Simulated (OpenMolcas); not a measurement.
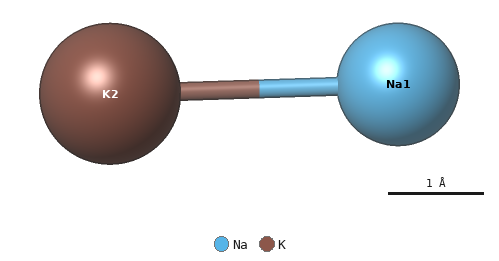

**Figure 1.** The structure as given in the input (ball-and-stick view, seen at a tilt; atoms are numbered from 1 in the order of the input). Sticks mark near contacts.

## Single-point calculation, with input and output: KNa

- system: KNa (Sodium Potassium), SMILES [Na][K]
- method: CASPT2/ANO-R2, sfX2C (OpenMolcas 26.06)

The geometry comes from this level: GFN2-xTB.

## The input
```
* KNa CASPT2
&GATEWAY
Coord=input.xyz
Basis=ANO-R2
Group=NoSym
RICD
&SEWARD
&RASSCF
FileOrb=$CurrDir/step2.RasOrb
Spin=1
Nactel=4 0 0
Inactive=13
Ras2=4
OrbListing=Nothing
OrbAppear=Compact
&CASPT2
Imaginary=0.2
```

## File input.xyz
```
2

Na     0.000000     0.000000     0.000000
K      0.000000     0.000000     3.047590
```

Run on 1 thread of Arm Neoverse V1, 24 GiB of memory available, shared host.

Launched with:
```bash
export MOLCAS_MEM=1860
pymolcas step3.inp > step3.log
```

## Output
```
--- Start Module: gateway ---

                                              &GATEWAY

                       available to each process: 1.9 GB of memory, 1 thread

++    Symmetry information:
      ---------------------

                    Character Table for C1

                             E
                    a        1  x, y, xy, Rz, z, xz, Ry, yz, Rx, I
--

++    Basis set information:
      ----------------------

      Basis set label: NA.ANO-R...5S4P2D1F.

      Electronic valence basis set:
      ------------------
      Associated Effective Charge  11.000000 au
      Associated Actual Charge     11.000000 au
      Nuclear Model: Finite nucleus - Gaussian distribution
        Gaussian exponent, Xi/bohr**(-2):  4.83497E+08

      Shell  nPrim  nBasis  Cartesian Spherical Contaminant
         s      16       5        X
         p       8       4        X
         d       4       2                 X
         f       3       1                 X

      Basis set label: K.ANO-R...5S4P2D1F.

      Electronic valence basis set:
      ------------------
      Associated Effective Charge  19.000000 au
      Associated Actual Charge     19.000000 au
      Nuclear Model: Finite nucleus - Gaussian distribution
        Gaussian exponent, Xi/bohr**(-2):  3.62281E+08

      Shell  nPrim  nBasis  Cartesian Spherical Contaminant
         s      19       5        X
         p      12       4        X
         d       6       2                 X
         f       4       1                 X
--

++    Molecular structure info:
      -------------------------

                    ************************************************
                    **** Cartesian Coordinates / bohr, angstrom ****
                    ************************************************

     Center  Label                x              y              z                     x              y              z
        1      NA1              0.000000       0.000000       0.000000              0.000000       0.000000       0.000000
        2      K2               0.000000       0.000000       5.759110              0.000000       0.000000       3.047590
--

            Nuclear Potential Energy             36.29032678 au

--- Stop Module: gateway /rc=_RC_ALL_IS_WELL_ ---
--- Module gateway spent 1 second ---

--- Start Module: seward ---

                                              &SEWARD

                       available to each process: 1.9 GB of memory, 1 thread

               SEWARD will generate:
                  Multipole Moment integrals up to order  2
                  Kinetic Energy integrals
                  Nuclear Attraction integrals (finite nuclei - Gaussian type)
                  One-Electron Hamiltonian integrals
                  Velocity integrals
                  Relativistic X2C integrals
                  Orbital angular momentum around (  0.0000   0.0000   3.6220 )
                  Velocity quadrupole around (  0.0000   0.0000   3.6220 )
                  Atomic mean-field integrals
                  RI decomposed two-electron repulsion integrals stored Cholesky style
                   - acCD auxiliary basis
                   - CD Threshold:   1.00E-04

                   Integrals are discarded if absolute value <: 1.00E-14
                   Integral cutoff threshold is set to       <: 1.00E-16

            Nuclear Potential Energy             36.29032678 au

      Basis set specifications :
      Symmetry species         a
      Basis functions           68

--- Stop Module: seward /rc=_RC_ALL_IS_WELL_ ---
--- Module seward spent 1 second ---

--- Start Module: rasscf ---

                                              &RASSCF

                       available to each process: 1.9 GB of memory, 1 thread

      Header of the ONEINT file:
      --------------------------

      OrdInt status: non-squared

      Cartesian coordinates in angstrom:
      -----------------------------------------------------
      No.  Label        X            Y            Z
      -----------------------------------------------------
       1   NA1        0.00000000   0.00000000   0.00000000
       2   K2         0.00000000   0.00000000   3.04759000
      -----------------------------------------------------
      Nuclear repulsion energy =   36.29032678

++    Wave function specifications:
      -----------------------------

      Number of closed shell electrons          26
      Number of electrons in active shells       4
      Max number of holes in RAS1 space          0
      Max nr of electrons in RAS3 space          0
      Number of inactive orbitals               13
      Number of active orbitals                  4
      Number of secondary orbitals              51
      Spin quantum number                      0.0
      State symmetry                             1
--

++    Orbital specifications:
      -----------------------

      Symmetry species                           1
                                                 a
      Frozen orbitals                            0
      Inactive orbitals                         13
      Active orbitals                            4
      RAS1 orbitals                              0
      RAS2 orbitals                              4
      RAS3 orbitals                              0
      Secondary orbitals                        51
      Deleted orbitals                           0
      Number of basis functions                 68
--

++    CI expansion specifications:
      ----------------------------

      Number of CSFs                            20
      Number of spin combinations               21
      Number of determinants                    36
      Number of root(s) required                 1
      Root chosen for geometry opt.              1
      CI root used                               1

      highest root included in the CI            1
      max. size of the explicit Hamiltonian     20
--

++    Optimization specifications:
      ----------------------------

      RASSCF algorithm: LK RI/DF
      Maximum number of macro iterations       200
      Maximum number of SX iterations          100
      Threshold for RASSCF energy            1.000E-08
      Threshold for max MO rotation          1.000E-01
      Threshold for max BLB element          1.000E-04
      Level shift parameter                  5.000E-01
      Make Quasi-Newton update
--

      The MO-coefficients are taken from the file:
      step2.RasOrb
      Title: RASSCF average (pseudo-natural) orbitals

      Total molecular charge    0.00

      ************************************************************************************************************************
      *                                            Wave function control section                                             *
      ************************************************************************************************************************

                                         RASSCF iterations: Energy and convergence statistics
                                         ----------------------------------------------------

          iter iter root      energy       change     param      element    value   shift minimum  type update hh:mm:ss
 Nr of preliminary CI iterations:   1
        1   1    4    1  -763.53198390    0.00E+00   3.82E-04   15  23 1 -3.05E-06   0.27   0.00    SX    NO    0:00:00
        2   1    4    1  -763.53198390   -2.30E-10   2.55E-04   15  23 1 -1.44E-06   0.27   0.00    SX    NO    0:00:00
        3   1    4    1  -763.53198390   -1.54E-10  -1.72E-04   15  19 1  7.95E-07   0.27   0.00    SX    NO    0:00:00
        4   1    4    1  -763.53198390   -6.72E-11   1.22E-04   15  19 1  5.77E-07   0.27   0.00    SX    NO    0:00:00
      Convergence after  4 iterations
        5   1    4    1  -763.53198390   -2.65E-11   1.22E-04   15  19 1  4.19E-07   0.27   0.00    SX    NO    0:00:00

      ************************************************************************************************************************
                                                      Wave function printout:
                       occupation of active orbitals, and spin coupling of open shells (u,d: Spin up or down)
      ************************************************************************************************************************

      Note: transformation to natural orbitals
      has been made, which may change the order of the CSFs.

      printout of CI-coefficients larger than  0.05 for root  1
      energy=    -763.531984
      conf/sym  1111     Coeff  Weight
             1  2200  -0.96911 0.93917
             6  2020   0.21712 0.04714
             8  2002   0.11664 0.01361

      Natural orbitals and occupation numbers for root  1
      sym 1:   1.999902   1.878427   0.094364   0.027308

      ************************************************************************************************************************
      *                                                    Final results                                                     *
      ************************************************************************************************************************

++    Final optimization conditions:
      ------------------------------

      Average CI energy                            -763.53198390
      RASSCF energy for state  1                   -763.53198390
      Super-CI energy                                -0.00000000
      RASSCF energy change                           -0.00000000
      Max change in MO coefficients              -1.324E-04
      Max non-diagonal density matrix element     1.218E-04
      Maximum BLB matrix element                  4.190E-07
      (orbital pair  15,  19 in symmetry   1)
      Norm of electronic gradient            6.467E-07
--

      Final state energy(ies):
      ------------------------

::    RASSCF root number  1 Total energy:   -763.53198390
      Von Neumann Entropy (Root   1) =  0.37749

      Mulliken population analysis for root number:  1
      -----------------------------------------------

++    Molecular charges:
      ------------------

      Mulliken charges per centre
      ---------------------------

                NA1     K2
      Total   11.0762 18.9238

      N-E     -0.0762  0.0762

      Total electronic charge=   30.000000

      Total            charge=   -0.000000
--

      Expectation values of various properties for root number:  1
      -----------------------------------------------------------

++    Molecular properties:
      ---------------------

      Charge (e):
                      =   -0.0000
      Dipole Moment (debye):
      Origin of the operator (angstrom)=    0.0000    0.0000    1.9167
                   X=  1.7834E-13               Y= -3.4624E-13               Z=  2.3690E+00           Total=  2.3690E+00
      Quadrupole Moment (debye*angstrom):
      Origin of the operator (angstrom)=    0.0000    0.0000    1.9167
                  XX= -3.4863E+01              XY= -9.7887E-02              XZ=  5.0902E-13              YY= -3.4692E+01
                  YZ= -4.9602E-13              ZZ= -2.7249E+01
      In traceless form (debye*angstrom)
                  XX= -3.8925E+00              XY= -1.4683E-01              XZ=  7.6352E-13              YY= -3.6361E+00
                  YZ= -7.4403E-13              ZZ=  7.5287E+00
--

      LoProp population analysis for root number:  1
      -----------------------------------------------

++    LoProp analysis:
      ----------------

++    Static properties:
      ------------------

      LoProp Charges per center

                   NA1      K2
      Nuclear     11.0000  19.0000
      Electronic -11.0848 -18.9152

      Total       -0.0848   0.0848
--

      Natural Bond Order analysis for root number:  1

++    Natural Bond Order analysis
      ---------------------------
      Based on LoProp computed density
      -------------------------------------------------------------------------------------
      Atom A       Atom B       Bond Order
      -------------------------------------------------------------------------------------
      NBO located      0.997 non-bonded electrons on atom NA1
      NBO located      1.000 non-bonded electrons on atom NA1
      NBO located      1.000 non-bonded electrons on atom NA1
      NBO located      1.000 non-bonded electrons on atom NA1
      NBO located      1.000 non-bonded electrons on atom NA1
      NBO located      0.993 non-bonded electrons on atom K2
      NBO located      0.998 non-bonded electrons on atom K2
      NBO located      1.000 non-bonded electrons on atom K2
      NBO located      1.000 non-bonded electrons on atom K2
      NBO located      1.000 non-bonded electrons on atom K2
      NBO located      1.000 non-bonded electrons on atom K2
      NBO located      1.000 non-bonded electrons on atom K2
      NBO located      1.000 non-bonded electrons on atom K2
      NBO located      1.000 non-bonded electrons on atom K2
      The remaining    1.274 electrons are to be considered as diffuse
--

--

      Average orbitals are written to the RASORB file
      Natural orbitals for root   1 are written to the RASORB.1 file
      Spin density orbitals for root   1 are written to the SPDORB.1 file

--- Stop Module: rasscf /rc=_RC_ALL_IS_WELL_ ---
--- Module rasscf spent 1 second ---

--- Start Module: caspt2 ---

                                              &CASPT2

                       available to each process: 1.9 GB of memory, 1 thread

++    Wave function specifications:
      -----------------------------

      Number of closed shell electrons          10
      Number of electrons in active shells       4
      Max number of holes in RAS1 space          0
      Max number of electrons in RAS3 space      0
      Number of inactive orbitals                5
      Number of active orbitals                  4
      Number of secondary orbitals              51
      Spin quantum number                      0.0
      State symmetry                             1
      Number of CSFs                            20
      Number of CASSCF root(s) available         1
      CASPT2 state passed to geometry opt.       1
      A file JOBMIX will be created
      This is a CASSCF or RASSCF reference function
--

++    Orbital specifications:
      -----------------------

      Symmetry species                           1
                                                 a
      Frozen orbitals                            8
      Inactive orbitals                          5
      Active orbitals                            4
      Secondary orbitals                        51
      Deleted orbitals                           0
      Number of basis functions                 68
--

++    CASPT2 specifications:
      ----------------------

      Type of calculation                        SS-CASPT2
      Fock operator                              state-specific
      IPEA shift                                 0.25
      Real shift                                 0.00
      Imaginary shift                            0.20
      The input orbitals will be transformed to quasi-canonical
--

--------------------------------------------------------------------------------
 Estimated memory requirements:
  POLY3 :                   250840
  RHS:                      317440
  SIGMA :                   356080
  PRPCTL:                        0
 Available workspace:    232486751

++ CASPT2 computation for group   1

********************************************************************************
 Multi-State initialization phase begins for group   1
--------------------------------------------------------------------------------
********************************************************************************
 Compute H0 matrices for state    1
--------------------------------------------------------------------------------
--------------------------------------------------------------------------------
 H0 matrices have been computed.

********************************************************************************
  CASPT2 EQUATION SOLUTION
--------------------------------------------------------------------------------

  Total nr of CASPT2 parameters:
   Before reduction:      122624
   After  reduction:      119905

 Variance of |WF0>:       3.3046678902

 The contributions to the second order correlation energy in atomic units.
-----------------------------------------------------------------------------------------------------------------------------
  IT.      VJTU        VJTI        ATVX        AIVX        VJAI        BVAT        BJAT        BJAI        TOTAL       RNORM
-----------------------------------------------------------------------------------------------------------------------------
   1    -0.000022   -0.000031   -0.000841   -0.003840   -0.002690   -0.016796   -0.097022   -0.245666   -0.366909    0.004836
   2    -0.000022   -0.000032   -0.000852   -0.003865   -0.002704   -0.016896   -0.097316   -0.245808   -0.367495    0.000364
   3    -0.000022   -0.000032   -0.000852   -0.003864   -0.002704   -0.016898   -0.097312   -0.245805   -0.367489    0.000042
   4    -0.000022   -0.000032   -0.000852   -0.003864   -0.002704   -0.016898   -0.097310   -0.245803   -0.367485    0.000004
-----------------------------------------------------------------------------------------------------------------------------

  FINAL CASPT2 RESULT:

      Reference energy:        -763.5319839007
      E2 (Non-variational):      -0.3674846928
      Shift correction:          -0.0009856209
      E2 (Variational):          -0.3684703137
      Total energy:            -763.9004542145
      Residual norm:              0.0000004158
      Reference weight:           0.93243

      Contributions to the CASPT2 correlation energy
      Active & Virtual Only:         -0.0177497077
      One Inactive Excited:          -0.1011964289
      Two Inactive Excited:          -0.2485385563

++ Denominators, etc.
--------------------------------------------------------------------------------------------------------------
 Report on small energy denominators, large coefficients, and large energy contributions.
CASE  SYMM ACTIVE-MIX  NON-ACTIVE INDICES          DENOMINATOR     RHS VALUE       COEFFICIENT     CONTRIBUTION
ATVX     1  Mu1.0001  Se1.018                       0.28292419     -0.00000000      0.00000000     -0.00000000
BVATP    1  Mu1.0001  Se1.018 Se1.018               0.49863151     -0.02377693      0.04107325     -0.00097660
BJATM    1  Mu1.0004  In1.013 Se1.024 Se1.023       2.97947944     -0.13900263      0.04894079     -0.00680290
BJATM    1  Mu1.0004  In1.012 Se1.027 Se1.026       3.07546337      0.11038862     -0.03761633     -0.00415241
BJAIP    1  Se1.025 In1.012 Se1.025 In1.012         2.85021946      0.08112058     -0.02832249     -0.00229754
BJAIP    1  Se1.026 In1.012 Se1.026 In1.012         2.85046218      0.08112510     -0.02832174     -0.00229760
BJAIP    1  Se1.027 In1.012 Se1.027 In1.012         3.00116766      0.09251304     -0.03069387     -0.00283958
BJAIP    1  Se1.023 In1.013 Se1.023 In1.013         2.82722296      0.08278331     -0.02913529     -0.00241192
BJAIP    1  Se1.024 In1.013 Se1.024 In1.013         2.82723027      0.08273159     -0.02911671     -0.00240887
BJAIP    1  Se1.025 In1.013 Se1.025 In1.013         2.84501070      0.08132806     -0.02844563     -0.00231343
BJAIM    1  Se1.038 In1.009 Se1.039 In1.010         6.93892257      0.18078500     -0.02603352     -0.00470647
BJAIM    1  Se1.023 In1.011 Se1.023 In1.013         3.22157805     -0.08662517      0.03049423     -0.00264157
BJAIM    1  Se1.023 In1.012 Se1.024 In1.013         2.83872121     -0.08120327      0.02846522     -0.00231147
BJAIM    1  Se1.024 In1.012 Se1.025 In1.013         2.83884623      0.08110325     -0.02842828     -0.00230563
BJAIM    1  Se1.025 In1.012 Se1.026 In1.013         2.92308918      0.13028655     -0.04436643     -0.00578035
--

   (Skipping property calculation,
    use PROP keyword to activate)
--

  Total CASPT2 energies:
::    CASPT2 Root  1     Total energy:   -763.90045421

  A NEW JOBIPH FILE NAMED 'JOBMIX' IS PREPARED.
********************************************************************************
--- Stop Module: caspt2 /rc=_RC_ALL_IS_WELL_ ---

.##################.
.# Happy landing! #.
.##################.

    Timing: Wall=5.09 User=4.49 System=0.58
```

## Summary

```tsv
quantity	value
outcome	converged
total energy	−763.900454 hartree
CASSCF energy	−763.531984 hartree
basis functions	68
wall time	5.4 s
peak memory	0.083 GiB
```
